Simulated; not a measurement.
```sh
dft run in.yaml --threads 2 --pin off --events-out ev --progress --plain --max-ram 4352MiB
```

```yaml
crystal:
  periodic: [false, false, false]
  atoms:
    - {symbol: C, position_ang: [-0.576427, 0.727822, -0.753357]}
    - {symbol: B, position_ang: [-0.192801, 0.280714, 0.420180]}
    - {symbol: Br, position_ang: [0.366306, -0.370947, 2.130666]}
    - {symbol: H, position_ang: [-0.888389, 1.091315, -1.710009]}
basis:
  gaussian: {orbitals: "def2-TZVPPD.json"}
total_charge: -1
hamiltonian: {xc: {name: B3LYP}, dispersion: d4}
```

Work out the structure from the coordinates.

It has 4 atoms: 1 carbon, 1 hydrogen, 1 boron and 1 bromine (CHBBr(-)). The point group is C∞v. All atoms lie on one line. Coordination: 1 C linear; 1 B linear.

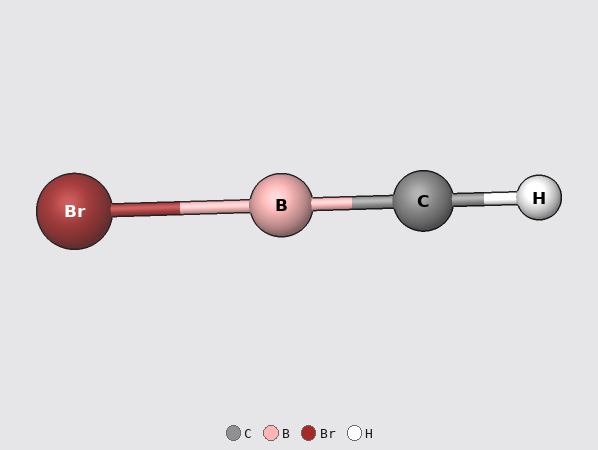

Cost: the B3LYP-D4/def2-TZVPPD run behind this (4 atoms in its input) took 1.9 s on 2 threads of Intel Xeon Platinum 8375C. The host was shared with other jobs. The program was a development build.
